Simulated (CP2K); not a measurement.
# C2H5NSi (SMILES C[SiH2]C#N): AM1

Aim: the energy change on altering one bond length of C2H5NSi at AM1, from 2 runs. 

Program for the calculation: CP2K 2026.2.

1 further run of the same task is left out (set aside as unsound or not needed).

### 1 The system as given

C2H5NSi: 9 atoms, total charge 0, spin state singlet. As SMILES, `C[SiH2]C#N`. Geometry: relaxed at PBE0-D4/def2-TZVP.

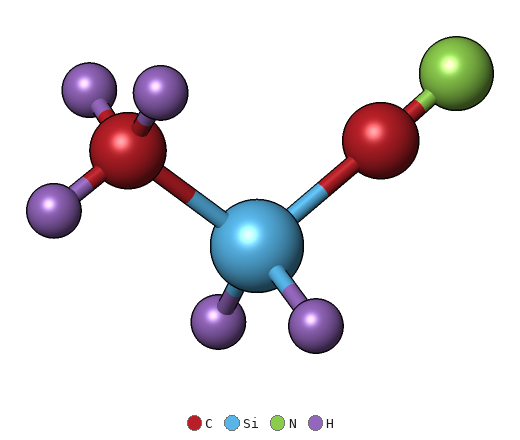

The structure, seen from a chosen angle (carbon red, silicon blue, nitrogen green, hydrogen purple).

### 2 Energy and forces at AM1

File job.inp:

```
&GLOBAL
   PROJECT_NAME job
   RUN_TYPE ENERGY_FORCE
   PRINT_LEVEL MEDIUM
&END GLOBAL

&FORCE_EVAL
   METHOD Quickstep
   &DFT
      CHARGE 0
      MULTIPLICITY 1
      &QS
         METHOD AM1
         EPS_DEFAULT 1.0E-10
         &SE
            &COULOMB
               CUTOFF [angstrom] 50
               RC_RANGE [angstrom] 0
            &END COULOMB
            &EXCHANGE
               CUTOFF [angstrom] 50
               RC_RANGE [angstrom] 0
            &END EXCHANGE
         &END SE
      &END QS
      &POISSON
         PERIODIC NONE
         POISSON_SOLVER ANALYTIC
      &END POISSON
      &SCF
         SCF_GUESS ATOMIC
         EPS_SCF 1.0E-06
         MAX_SCF 50
         &OT ON
            MINIMIZER DIIS
            PRECONDITIONER FULL_SINGLE_INVERSE
         &END OT
         &OUTER_SCF
            EPS_SCF 1.0E-06
            MAX_SCF 5
         &END OUTER_SCF
      &END SCF
      &PRINT
         &MOMENTS
            PERIODIC F
            REFERENCE COM
            MAX_MOMENT 1
         &END MOMENTS
         &MO_CUBES
            NLUMO 3
            NHOMO -1
            WRITE_CUBE F
         &END MO_CUBES
         &HIRSHFELD OFF
         &END HIRSHFELD
      &END PRINT
   &END DFT
   &SUBSYS
      &CELL
         ABC [angstrom] 12.5 11.6 11.5
         PERIODIC NONE
      &END CELL
      &COORD
         C     -0.672000     0.931100    -0.497500
         Si    -0.146800    -0.554600     0.488300
         C      1.638300    -0.910100     0.129800
         N      2.747300    -1.112400    -0.107600
         H     -0.554100     0.746100    -1.566800
         H     -0.072800     1.803400    -0.229800
         H     -1.721900     1.160400    -0.300900
         H     -0.893300    -1.779400     0.117000
         H     -0.236400    -0.330800     1.950300
      &END COORD
      &TOPOLOGY
         &CENTER_COORDINATES
         &END CENTER_COORDINATES
      &END TOPOLOGY
   &END SUBSYS
   &PRINT
      &FORCES ON
      &END FORCES
   &END PRINT
&END FORCE_EVAL
```

The run is started by

```bash
OMP_NUM_THREADS=1 cp2k.psmp -i job.inp -o job.out
```

The program printed:

```text
CP2K| version string:                                       CP2K version 2026.2
 CP2K| Input file name                                                   job.inp

 GLOBAL| Basis set file name                                           BASIS_SET
 GLOBAL| Potential file name                                           POTENTIAL
 GLOBAL| Coordinate file name                                      __STD_INPUT__
 GLOBAL| Method name                                                        CP2K
 GLOBAL| Project name                                                        job
 GLOBAL| Run type                                                   ENERGY_FORCE
 GLOBAL| FFT library                                                       FFTW3
 GLOBAL| Diagonalization library                                       ScaLAPACK
 GLOBAL| Global print level                                               MEDIUM
 GLOBAL| Total number of message passing processes                             1
 GLOBAL| Number of threads for this process                                    1
 GLOBAL| CPU model name                                                  UNKNOWN

 CELL| Volume [angstrom^3]:                                          1667.500000
 CELL| Vector a [angstrom]:      12.500     0.000     0.000   |a| =    12.500000
 CELL| Vector b [angstrom]:       0.000    11.600     0.000   |b| =    11.600000
 CELL| Vector c [angstrom]:       0.000     0.000    11.500   |c| =    11.500000
 CELL| Angle (b,c), alpha [degree]:                                    90.000000
 CELL| Angle (a,c), beta  [degree]:                                    90.000000
 CELL| Angle (a,b), gamma [degree]:                                    90.000000
 CELL| Numerically orthorhombic:                                             YES
 CELL| Periodicity                                                          NONE

 GENERATE|  Preliminary Number of Bonds generated:                             0
 GENERATE|  Achieved consistency in connectivity generation.

                                   2008 - 2015

 SEMIEMPIRICAL|                             Coulomb Integral cutoff/taper values
 SEMIEMPIRICAL| Cutoff [a.u.]                                             94.486
 SEMIEMPIRICAL| Taper  [a.u.]                                             94.486
 SEMIEMPIRICAL| Range  [a.u.]                                              0.000

 SEMIEMPIRICAL|                            Exchange Integral cutoff/taper values
 SEMIEMPIRICAL| Cutoff [a.u.]                                             94.486
 SEMIEMPIRICAL| Taper  [a.u.]                                             94.486
 SEMIEMPIRICAL| Range  [a.u.]                                              0.000

 ATOMIC KIND INFORMATION

  1. Atomic kind: C                                     Number of atoms:       2

     Orbital Basis Set                                             Carbon_STO-6G

       Number of orbital shell sets:                                           2
       Number of orbital shells:                                               2
       Number of primitive Cartesian functions:                               12
       Number of Cartesian basis functions:                                    4
       Number of spherical basis functions:                                    4
       Norm type:                                                              2

     AE Potential information for                                         Carbon
       Gaussian exponent of the core charge distribution:               3.373250
       Electronic configuration (s p d ...):                       2   2   0   0

  2. Atomic kind: Si                                    Number of atoms:       1

     Orbital Basis Set                                            Silicon_STO-6G

       Number of orbital shell sets:                                           2
       Number of orbital shells:                                               2
       Number of primitive Cartesian functions:                               12
       Number of Cartesian basis functions:                                    4
       Number of spherical basis functions:                                    4
       Norm type:                                                              2

     AE Potential information for                                        Silicon
       Gaussian exponent of the core charge distribution:               1.623245
       Electronic configuration (s p d ...):                       2   2   0   0

  3. Atomic kind: N                                     Number of atoms:       1

     Orbital Basis Set                                           Nitrogen_STO-6G

       Number of orbital shell sets:                                           2
       Number of orbital shells:                                               2
       Number of primitive Cartesian functions:                               12
       Number of Cartesian basis functions:                                    4
       Number of spherical basis functions:                                    4
       Norm type:                                                              2

     AE Potential information for                                       Nitrogen
       Gaussian exponent of the core charge distribution:               3.555556
       Electronic configuration (s p d ...):                       2   3   0   0

  4. Atomic kind: H                                     Number of atoms:       5

     Orbital Basis Set                                           Hydrogen_STO-6G

       Number of orbital shell sets:                                           1
       Number of orbital shells:                                               1
       Number of primitive Cartesian functions:                                6
       Number of Cartesian basis functions:                                    1
       Number of spherical basis functions:                                    1
       Norm type:                                                              2

     AE Potential information for                                       Hydrogen
       Gaussian exponent of the core charge distribution:              12.500000
       Electronic configuration (s p d ...):                       1   0   0   0

 MOLECULE KIND INFORMATION

 All atoms are their own molecule, skipping detailed information

 TOTAL NUMBERS AND MAXIMUM NUMBERS

  Total number of            - Atomic kinds:                                   4
                             - Atoms:                                          9
                             - Shell sets:                                    13
                             - Shells:                                        13
                             - Primitive Cartesian functions:                 78
                             - Cartesian basis functions:                     21
                             - Spherical basis functions:                     21

  Maximum angular momentum of the orbital basis functions:                     1

 MODULE QUICKSTEP: ATOMIC COORDINATES IN ANGSTROM

   Atom Kind Element         X             Y             Z       Z(eff)     Mass
      1    1 C     6      5.065300      6.719100      5.060750   4.0000  12.0107
      2    2 Si   14      5.590500      5.233400      6.046550   4.0000  28.0855
      3    1 C     6      7.375600      4.877900      5.688050   4.0000  12.0107
[... 5 lines of this table left out ...]
      9    4 H     1      5.500900      5.457200      7.508550   1.0000   1.0079

 SCF PARAMETERS         Density guess:                                    ATOMIC
                        --------------------------------------------------------
                        max_scf:                                              50
                        max_scf_history:                                       0
                        max_diis:                                              4
                        --------------------------------------------------------
                        eps_scf:                                        1.00E-06
                        eps_scf_history:                                0.00E+00
                        eps_diis:                                       0.00E+00
                        eps_eigval:                                     1.00E-05
                        --------------------------------------------------------
                        level_shift [a.u.]:                             0.000000
                        --------------------------------------------------------
                        Outer loop SCF in use
                        No variables optimised in outer loop
                        eps_scf                                         1.00E-06
                        max_scf                                                5
                        No outer loop optimization
                        step_size                                       5.00E-01

 PW_GRID| Information for grid number                                          1
 PW_GRID| Cutoff [a.u.]                                                      1.0
 PW_GRID| spherical cutoff:                                                   NO
 PW_GRID|   Bounds   1             -6       5                Points:          12
 PW_GRID|   Bounds   2             -4       4                Points:           9
 PW_GRID|   Bounds   3             -4       4                Points:           9
 PW_GRID| Volume element (a.u.^3)   11.58         Volume (a.u.^3)     11252.8479
 PW_GRID| Grid span                                                    FULLSPACE

 POISSON| Solver                                                        ANALYTIC
 POISSON| Periodicity                                                       NONE

 Extrapolation method: initial_guess

 Number of electrons:                                                         22
 Number of occupied orbitals:                                                 11
 Number of molecular orbitals:                                                11

 Number of orbital functions:                                                 21
 Number of independent orbital functions:                                     21

 SCF WAVEFUNCTION OPTIMIZATION

  ----------------------------------- OT ---------------------------------------
  Minimizer      : DIIS                : direct inversion
                                         in the iterative subspace
                                         using   7 DIIS vectors
                                         safer DIIS on
  Preconditioner : FULL_SINGLE_INVERSE : inversion of
                                         H + eS - 2*(Sc)(c^T*H*c+const)(Sc)^T
  Precond_solver : DEFAULT
  stepsize       :    0.08000000                  energy_gap     :    0.08000000
  eps_taylor     :   0.10000E-15                  max_taylor     :             4
  ----------------------------------- OT ---------------------------------------

  Step     Update method      Time    Convergence         Total energy    Change
  ------------------------------------------------------------------------------
     1 OT DIIS     0.80E-01    0.0     0.33987613       -18.0230397934 -1.80E+01
     2 OT DIIS     0.80E-01    0.0     0.20344121       -19.7256582199 -1.70E+00
     3 OT DIIS     0.80E-01    0.0     0.15649525       -20.3524626911 -6.27E-01
[... 46 lines of this table left out ...]
    50 OT DIIS     0.80E-01    0.0     0.00001571       -22.6259332691 -3.39E-08

  Leaving inner SCF loop after reaching    50 steps.

  Core-core repulsion energy [eV]:                           1139.13389239499952
  Core Hamiltonian energy [eV]:                              -942.99339135322316
  Two-electron integral energy [eV]:                        -1623.64691268231422
  Electronic energy [eV]:                                   -1754.81684769438016

  Total energy [eV]:                                         -615.68295529938075

  Atomic reference energy [eV]:                               615.74135054996214
  Heat of formation [kcal/mol]:                                 1.34662657588026

  outer SCF iter =    1 RMS gradient =   0.16E-04 energy =        -22.6259332691

  ----------------------------------- OT ---------------------------------------
  Minimizer      : DIIS                : direct inversion
                                         in the iterative subspace
                                         using   7 DIIS vectors
                                         safer DIIS on
  Preconditioner : FULL_SINGLE_INVERSE : inversion of
                                         H + eS - 2*(Sc)(c^T*H*c+const)(Sc)^T
  Precond_solver : DEFAULT
  stepsize       :    0.08000000                  energy_gap     :    0.08000000
  eps_taylor     :   0.10000E-15                  max_taylor     :             4
  ----------------------------------- OT ---------------------------------------

  Step     Update method      Time    Convergence         Total energy    Change
  ------------------------------------------------------------------------------
     1 OT DIIS     0.80E-01    0.0     0.00005313       -22.6259333009 -3.17E-08
     2 OT DIIS     0.80E-01    0.0     0.00004027       -22.6259333463 -4.55E-08
     3 OT DIIS     0.80E-01    0.0     0.00002073       -22.6259334077 -6.13E-08
     4 OT DIIS     0.80E-01    0.0     0.00000715       -22.6259334311 -2.35E-08
     5 OT DIIS     0.80E-01    0.0     0.00000347       -22.6259334338 -2.70E-09
     6 OT DIIS     0.80E-01    0.0     0.00000136       -22.6259334346 -7.32E-10
     7 OT DIIS     0.80E-01    0.0     0.00000055       -22.6259334347 -1.07E-10

  *** SCF run converged in     7 steps ***

  Core-core repulsion energy [eV]:                           1139.13389239499952
  Core Hamiltonian energy [eV]:                              -942.98272237589788
  Two-electron integral energy [eV]:                        -1623.66825964549730
  Electronic energy [eV]:                                   -1754.81685219864653

  Total energy [eV]:                                         -615.68295980364701

  Atomic reference energy [eV]:                               615.74135054996214
  Heat of formation [kcal/mol]:                                 1.34652270502463

  outer SCF iter =    2 RMS gradient =   0.55E-06 energy =        -22.6259334347
  outer SCF loop converged in   2 iterations or   57 steps

 POPULATION ANALYSIS

  # Atom   Element   Kind        Atomic population                    Net charge
       1      C         1                 4.525210                     -0.525210
       3      C         1                 4.423454                     -0.423454
       2      Si        2                 2.951657                      1.048343
[... 5 lines of this table left out ...]
       9      H         4                 1.180135                     -0.180135
 # Total charge                          22.000000                     -0.000000

 SE_DIPOLE| Dipole type                                             non-periodic
 SE_DIPOLE| Moment [a.u.]           1.10508816      -0.33536487      -0.13078805
 SE_DIPOLE| Moment [Debye]          2.80885365      -0.85241240      -0.33243002
 SE_DIPOLE| Derivative [a.u.]       0.00000000       0.00000000       0.00000000

 *** WARNING in qs_scf_post_se.F:140 :: Printing of MO cube files not ***
 *** implemented for Semi-Empirical method.                           ***

 ENERGY| Total FORCE_EVAL ( QS ) energy [hartree]            -22.625933434684420

 FORCES| Atomic forces [hartree/bohr]
 FORCES|   Atom     x               y               z               |f|
 FORCES|      1  6.40983611E-03 -2.49218575E-02  1.74211129E-02   3.10753947E-02
 FORCES|      2  3.11291722E-02 -4.65294890E-03 -7.43260677E-03   3.23406700E-02
 FORCES|      3 -6.46371860E-02  1.30611062E-02  1.28241258E-02   6.71789887E-02
[... 6 lines of this table left out ...]
 FORCES| Sum     4.99600361E-16  2.60208521E-16  1.26634814E-16
 FORCES| Total atomic force                                       5.77360694E-16

 MEMORY| Estimated peak process memory [MiB]                                 139

 -------------------------------------------------------------------------------
 ----                             MULTIGRID INFO                            ----
 -------------------------------------------------------------------------------
 total grid count     :          1806              cutoff [a.u.]            1.00

 -------------------------------------------------------------------------------
 -                                                                             -
 -                                T I M I N G                                  -
 -                                                                             -
 -------------------------------------------------------------------------------
 SUBROUTINE                       CALLS  ASD         SELF TIME        TOTAL TIME
                                MAXIMUM       AVERAGE  MAXIMUM  AVERAGE  MAXIMUM
 CP2K                                 1  1.0    0.003    0.003    0.637    0.637
 qs_forces                            1  2.0    0.000    0.000    0.628    0.628
 qs_energies                          1  3.0    0.000    0.000    0.625    0.625
 scf_env_do_scf                       1  4.0    0.000    0.000    0.622    0.622
 scf_env_do_scf_inner_loop           57  5.0    0.003    0.003    0.607    0.607
 qs_scf_new_mos                      57  6.0    0.000    0.000    0.554    0.554
 qs_scf_loop_do_ot                   57  7.0    0.000    0.000    0.554    0.554
 ot_scf_mini                         57  8.0    0.001    0.001    0.527    0.527
 dbcsr_multiply_generic            1149 11.2    0.029    0.029    0.475    0.475
 ot_mini                             57  9.0    0.000    0.000    0.356    0.356
 qs_ot_get_derivative                57 10.0    0.000    0.000    0.296    0.296
 qs_ot_get_derivative_diag           49 11.0    0.001    0.001    0.210    0.210
 make_m2s                          2298 12.2    0.016    0.016    0.199    0.199
 multiply_cannon                   1149 12.2    0.078    0.078    0.132    0.132
 qs_ot_get_p                         59  8.9    0.000    0.000    0.123    0.123
 -------------------------------------------------------------------------------

 -------------------------------------------------------------------------------
```

It took 1 s on 1 thread of Arm Neoverse N1, shared host; peak memory 0.14 GiB.

(Part 1 of 2 ends here.)
